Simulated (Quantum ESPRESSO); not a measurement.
# Ga2S2, 1 layer, stepped through the field along the normal, part 2 of 4

Aim: how the results for Ga2S2, 1 layer change with the field along the normal.

Quantum ESPRESSO 7.5; plane-wave DFT, PBE, GBRV ultrasoft pseudopotentials.

So far. Step 2 (Variable-cell relaxation of the reference):  The last row is no step: it is a fresh SCF in the final cell with a new plane-wave basis, -0 meV from the row before.

## 3. SCF with pw.x, 0 V/Å

The self-consistent run of this member.

Level of this step: plane-wave DFT, PBE, GBRV ultrasoft pseudopotentials (Quantum ESPRESSO 7.5).

m0.scf.in

```
&control
  prefix = 'm0.scf'
  outdir = './out'
  pseudo_dir = './pseudo'
  calculation = 'scf'
  tprnfor = .true.
  tefield = .true.
  dipfield = .true.
/
&system
  ibrav = 0
  nat = 4
  ntyp = 2
  ecutwfc = 40
  ecutrho = 200
  occupations = 'smearing'
  smearing = 'fd'
  degauss = 0.002
  edir = 3
  emaxpos = 0.97
  eopreg = 0.04
  eamp = 0.0
  nbnd = 31
/
&electrons
  conv_thr = 1e-09
  mixing_beta = 0.4
  electron_maxstep = 120
  mixing_mode = 'plain'
/
ATOMIC_SPECIES
  S   32.0600  s_pbe_v1.4.uspp.F.UPF
  Ga  69.7230  ga_pbe_v1.4.uspp.F.UPF
CELL_PARAMETERS angstrom
  3.58858156300000 0.00000000000000 0.00000000000000
  -1.79429078100000 3.10780279700000 0.00000000000000
  0.00000000000000 0.00000000000000 21.43875161000000
ATOMIC_POSITIONS crystal
  S   0.333333333300 0.666666666700 0.391748752300
  Ga  0.000000000000 0.000000000000 0.442827948500
  Ga  0.000000000000 0.000000000000 0.557172051500
  S   0.333333333300 0.666666666700 0.608251247700
K_POINTS automatic
  12 12 1 0 0 0
```

Started as:

```sh
> OMP_NUM_THREADS=1 mpirun -n 4 pw.x -nk 4 -in m0.scf.in > m0.scf.out
```

Output:

```text
[banner, memory and clock lines left out]
Program PWSCF v.7.5 starts
[citation notice left out]

[...]
bravais-lattice index     =            0
     lattice parameter (alat)  =       6.7814  a.u.
     unit-cell volume          =    1613.5126 (a.u.)^3
     number of atoms/cell      =            4
     number of atomic types    =            2
     number of electrons       =        50.00
     number of Kohn-Sham states=           31
     kinetic-energy cutoff     =      40.0000  Ry
     charge density cutoff     =     200.0000  Ry
     scf convergence threshold =      1.0E-09
     mixing beta               =       0.4000
     number of iterations used =            8  plain     mixing
     Exchange-correlation=  SLA  PW   PBX  PBC
                           (   1   4   3   4   0   0   0)

[...]
PseudoPot. # 1 for S  read from file:
     ./pseudo/s_pbe_v1.4.uspp.F.UPF
     Pseudo is Ultrasoft + core correction, Zval =  6.0
     Generated by new atomic code, or converted to UPF format
     Using radial grid of  907 points,  6 beta functions with:
                l(1) =   0
                l(2) =   0
                l(3) =   1
                l(4) =   1
                l(5) =   2
                l(6) =   2
     Q(r) pseudized with  8 coefficients,  rinner =    1.300   1.300   1.300
                                                       1.300   1.300

     PseudoPot. # 2 for Ga read from file:
     ./pseudo/ga_pbe_v1.4.uspp.F.UPF
     Pseudo is Ultrasoft + core correction, Zval = 19.0
     Generated by new atomic code, or converted to UPF format
     Using radial grid of  871 points,  6 beta functions with:
                l(1) =   0
                l(2) =   0
                l(3) =   1
                l(4) =   1
                l(5) =   2
                l(6) =   2
     Q(r) pseudized with  8 coefficients,  rinner =    1.250   1.250   1.250
                                                       1.250   1.250

     atomic species   valence    mass     pseudopotential
     S                 6.00    32.06000     S ( 1.00)
     Ga               19.00    69.72300     Ga( 1.00)

     No symmetry found

[...]
number of k points=    74  Fermi-Dirac smearing, width (Ry)=  0.0020
[...]
Dense  grid:    77103 G-vectors     FFT dimensions: (  32,  32, 192)

     Smooth grid:    55201 G-vectors     FFT dimensions: (  27,  27, 180)

     Initial potential from superposition of free atoms

     starting charge      47.9999, renormalised to      50.0000

     negative rho (up, down):  2.551E-03 0.000E+00

     Adding external electric field

     Computed dipole along edir(3) :
        Dipole                0.0000 Ry au,          0.0000 Debye
        Dipole field          0.0000 Ry au,

        Potential amp.       -0.0000 Ry
        Total length         38.8928 bohr

     Starting wfcs are   32 randomized atomic wfcs

     per-process dynamical memory:   114.1 Mb

     Self-consistent Calculation

     iteration #  1     ecut=    40.00 Ry     beta= 0.40
     Davidson diagonalization with overlap
     ethr =  1.00E-02,  avg # of iterations =  5.3

     negative rho (up, down):  1.405E-03 0.000E+00

     Adding external electric field

     Computed dipole along edir(3) :
        Dipole                0.0000 Ry au,          0.0001 Debye
        Dipole field          0.0000 Ry au,

        Potential amp.       -0.0000 Ry
        Total length         38.8928 bohr

     total energy              =    -875.90373697 Ry
     estimated scf accuracy    <       9.01894883 Ry

     iteration #  2     ecut=    40.00 Ry     beta= 0.40
[...]
negative rho (up, down):  1.036E-03 0.000E+00

[...]
Dipole                0.0002 Ry au,          0.0005 Debye
[...]
total energy              =    -878.81248921 Ry
     estimated scf accuracy    <       1.31006004 Ry

     iteration #  3     ecut=    40.00 Ry     beta= 0.40
[...]
negative rho (up, down):  7.602E-04 0.000E+00

[...]
Dipole               -0.0001 Ry au,         -0.0003 Debye
[...]
total energy              =    -879.05097220 Ry
     estimated scf accuracy    <       0.20132244 Ry

     iteration #  4     ecut=    40.00 Ry     beta= 0.40
[...]
negative rho (up, down):  6.291E-04 0.000E+00

[...]
Dipole                0.0010 Ry au,          0.0025 Debye
[...]
total energy              =    -879.06352832 Ry
     estimated scf accuracy    <       0.02085240 Ry

     iteration #  5     ecut=    40.00 Ry     beta= 0.40
[...]
c_bands:  1 eigenvalues not converged
[...]
negative rho (up, down):  5.315E-04 0.000E+00

[...]
Dipole               -0.0030 Ry au,         -0.0077 Debye
[...]
total energy              =    -879.06840429 Ry
     estimated scf accuracy    <       0.00963869 Ry

     iteration #  6     ecut=    40.00 Ry     beta= 0.40
[...]
negative rho (up, down):  4.689E-04 0.000E+00

[...]
Dipole                0.0057 Ry au,          0.0144 Debye
[...]
total energy              =    -879.06978807 Ry
     estimated scf accuracy    <       0.00073357 Ry

[...]
iteration # 11     ecut=    40.00 Ry     beta= 0.40
[...]
c_bands:  2 eigenvalues not converged
[...]
negative rho (up, down):  3.867E-04 0.000E+00

[...]
Dipole                0.0000 Ry au,          0.0000 Debye
[...]
total energy              =    -879.06995324 Ry
     estimated scf accuracy    <       0.00000012 Ry

     iteration # 12     ecut=    40.00 Ry     beta= 0.40
[...]
negative rho (up, down):  3.839E-04 0.000E+00

[...]
Dipole               -0.0000 Ry au,         -0.0000 Debye
[...]
total energy              =    -879.06995325 Ry
     estimated scf accuracy    <       0.00000004 Ry

     iteration # 13     ecut=    40.00 Ry     beta= 0.40
[...]
negative rho (up, down):  3.822E-04 0.000E+00

[...]
Dipole               -0.0000 Ry au,         -0.0000 Debye
[...]
total energy              =    -879.06995325 Ry
     estimated scf accuracy    <          4.6E-09 Ry

     iteration # 14     ecut=    40.00 Ry     beta= 0.40
[...]
negative rho (up, down):  3.798E-04 0.000E+00

[...]
Dipole                0.0000 Ry au,          0.0000 Debye
[...]
End of self-consistent calculation

          k = 0.0000 0.0000 0.0000 (  6873 PWs)   bands (ev):

   -95.3196 -95.3196 -95.3183 -95.3183 -95.2817 -95.2674 -15.9440 -15.8037
   -15.8037 -15.7442 -15.7442 -15.7209 -15.7209 -15.6717 -15.5722 -15.5722
   -15.0954 -14.7780  -7.7663  -5.0581  -2.5587  -2.5587  -2.4629  -2.4629
    -1.8688   0.8635   1.9340   3.6591   3.6591   4.0485   4.0764

          k = 0.0000 0.0962 0.0000 (  6873 PWs)   bands (ev):

   -95.3197 -95.3196 -95.3183 -95.3183 -95.2817 -95.2673 -15.9490 -15.8264
   -15.8016 -15.7960 -15.7398 -15.7230 -15.7188 -15.6404 -15.5727 -15.5625
   -14.9956 -14.6969  -7.7139  -5.0500  -3.0667  -2.9444  -2.6711  -2.5625
    -1.8009   1.2603   2.3151   3.3170   3.7929   4.1323   4.1716

[...]
the Fermi energy is    -0.3970 ev

!    total energy              =    -879.06995322 Ry
     estimated scf accuracy    <          4.4E-10 Ry
     smearing contrib. (-TS)   =       0.00000000 Ry
     internal energy E=F+TS    =    -879.06995322 Ry

     The total energy is F=E-TS. E is the sum of the following terms:
     one-electron contribution =   -3667.12100645 Ry
     hartree contribution      =    1835.29714346 Ry
     xc contribution           =    -113.99256459 Ry
     ewald contribution        =    1066.74647435 Ry
     electric field correction =       0.00000000 Ry

     convergence has been achieved in  14 iterations

     negative rho (up, down):  3.798E-04 0.000E+00

     Forces acting on atoms (cartesian axes, Ry/au):

     atom    1 type  1   force =    -0.00000005    0.00000004   -0.00319720
     atom    2 type  2   force =     0.00000009   -0.00000044   -0.00170258
     atom    3 type  2   force =    -0.00000001    0.00000034    0.00171050
     atom    4 type  1   force =    -0.00000003    0.00000006    0.00318927

     Total force =     0.005120     Total SCF correction =     0.000175

[...]
```

It took 2.1 min on 4 MPI ranks of Arm Neoverse V1, shared host; peak memory 0.64 GiB; 8.6 min of CPU time.

Numbers from this step:

```
free energy                          : -11960.3560 eV
Fermi energy                         : -0.397 eV
dipole along the normal              : 0 e·Å
valence top, on the run's zero       : -1.762 eV
conduction bottom, on the run's zero : 0.7918 eV
gap by band count                    : 2.554 eV
```

## 4. Potential by pp.x, 0 V/Å

plot_num = 11 writes the bare and Hartree potential, from which vacuum levels or, in a crystal, the mean potential are read.

m0.pot.in

```
&inputpp
  prefix = 'm0.scf'
  outdir = './out'
  filplot = 'm0.pot.dat'
  plot_num = 11
/
```

Started as:

```sh
> OMP_NUM_THREADS=1 mpirun -n 4 pp.x -in m0.pot.in > m0.pot.out
```

Output:

```text
[banner, memory and clock lines left out]
Program POST-PROC v.7.5 starts

          URL

     ./out/m0.scf.save/

     IMPORTANT: XC functional enforced from input :
     Exchange-correlation= PBE
                           (   1   4   3   4   0   0   0)
     Any further DFT definition will be discarded
     Please, verify this is what you really want

     negative rho (up, down):  3.798E-04 0.000E+00

     Adding external electric field

     Computed dipole along edir(3) :
        Dipole                0.0000 Ry au,          0.0000 Debye
        Dipole field          0.0000 Ry au,

        Potential amp.       -0.0000 Ry
        Total length         38.8928 bohr

     Calling punch_plot, plot_num =  11

     Adding external electric field

     Computed dipole along edir(3) :
        Dipole                0.0000 Ry au,          0.0000 Debye
        Dipole field          0.0000 Ry au,

        Potential amp.       -0.0000 Ry
        Total length         38.8928 bohr

     Writing data to file  m0.pot.dat
     Message from routine chdens:
     namelist plot not found or invalid, exiting
```

Wall time 1.1 s (4 MPI ranks); peak memory 0.1 GiB.

Read from the output:

- slope of the potential above: 2.65e-5 eV/Å
- upper vacuum line continued to the top atoms, over the valence top: 6.272 eV
- slope of the potential below: -2.09e-5 eV/Å
- lower vacuum line continued to the bottom atoms, over the valence top: 6.273 eV
- vacuum level at the upper face over the valence top of the mesh: 6.273 eV
- vacuum level at the lower face over the valence top of the mesh: 6.273 eV

Electrostatic potential energy of an electron, with the sawtooth; zero at the highest filled level of the SCF mesh. Potential energy, planar mean against z:

| z (Å) | potential energy, planar mean (eV) |
| --- | --- |
| 0 | 6.27 |
| 2 | 6.27 |
| 4 | 6.27 |
| 6 | 6.25 |
| 8 | -4.34 |
| 10 | -3.33 |
| 12 | -8.42 |
| 14 | 4.13 |
| 16 | 6.27 |
| 18 | 6.27 |
| 20 | 6.27 |

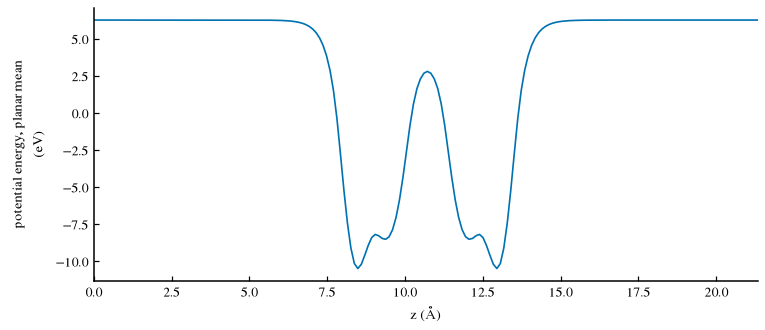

Potential energy, planar mean, plotted against z.

(Continued in part 3 of 4.)

[Logs are printed without paths, hosts, clocks, repeated set-up lines and the standing remarks that a program may print on its own settings, such as how far it seeks lower states.]

[Hosts, paths, dates, database ids (printed as entryN), source tags and the programs' standing remarks are cut or masked in the printed files.]

[Maps of the electrostatic potential energy from the unnamed code leave out the sawtooth potential of an applied field or a dipole correction, so their vacuum need not be flat; planar profiles and work functions include it.]
